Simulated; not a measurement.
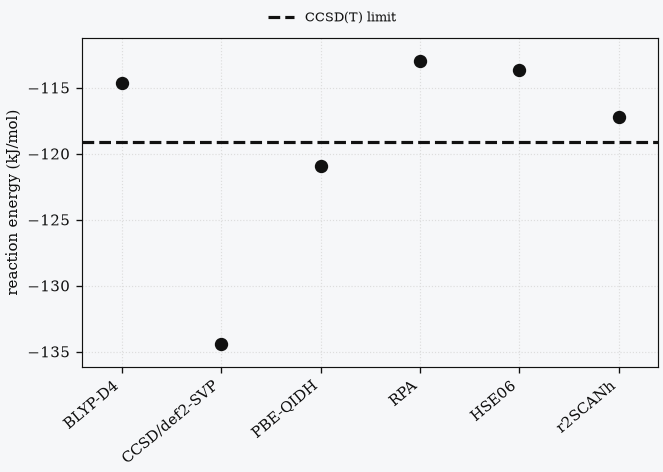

Electronic reaction energy of CH₆FGeN ([NH2][GeH2][CH2]F) → CH₆FGeN (C[NH][GeH2][F]) (SMILES in brackets) at several levels (functionals in def2-TZVPP unless a basis is named), isolated molecules at PBE0-D4 triple-zeta geometries, minima by their frequencies, no zero-point or thermal terms. The line is frozen-core CCSD(T) at the basis limit (MP2 extrapolated from triple and quadruple zeta, plus CCSD(T) less MP2 in a smaller set). PBE-QIDH and RPA hold a correlation term that converges slowly with the basis, so part of the distance to the limit is basis error. No dispersion term is added to PBE-QIDH, HSE06 and r2SCANh. The distance of CCSD/def2-SVP to the limit includes basis error.

Which level comes closest to the line (CCSD(T) limit), and which misses most?

Closest PBE-QIDH (−120.9 kJ/mol), against −119.1 kJ/mol; farthest CCSD/def2-SVP (−134.4 kJ/mol).

What range do the values span, the line included?

From −134.4 kJ/mol (CCSD/def2-SVP) to −113.0 kJ/mol (RPA).

Caveats: no scalar relativity up to krypton; outer-core shells are correlated without core-valence functions, which makes the correlated values less sure; one conformer of each flexible molecule.
